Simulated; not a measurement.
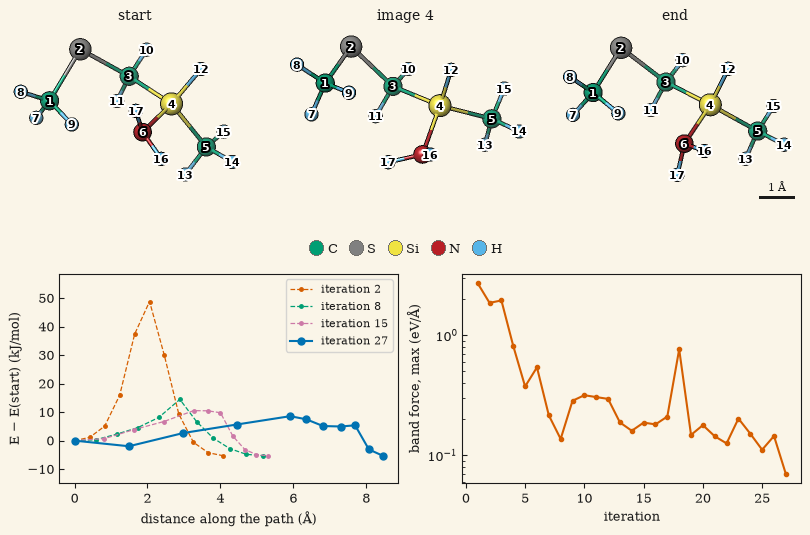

A search for the minimum-energy path of C3H11NSSi by the nudged elastic band. Images are numbered from 0 (start) to 10 (end). The plot follows the band through its iterations. Style: ball-and-stick. Shown from a free direction.

The calculation used RKS BHLYP/STO-3G. Set-up: 9 movable images; climbing image; force threshold 0.05 eV/Å; iteration limit 27; spring constant 0.5 eV/Å²; starting path by image-dependent pair potential.

> Did the band converge, and can the barrier be trusted?

The result isn't final. The band hadn't converged when the run stopped after 27 iterations. The largest component of the band force went from 2.7 to 0.07 eV/Å. The barrier read from it is provisional, though the highest image hardly moved in the last two iterations. The first iteration put the highest image at 90.6 kJ/mol. Relative to the start the highest point is image 4 at +8.6 kJ/mol and the end lies at −5.3 kJ/mol, but the profile dips to −2.0 kJ/mol at image 1 on the way, so there may be an intermediate minimum, or an end is no minimum.

Limits of the set-up: STO-3G is a minimal basis, so the numbers are rough.

Cost: 28 min on 1 thread of Arm Neoverse N1, on a shared host, peak memory 0.14 GiB.
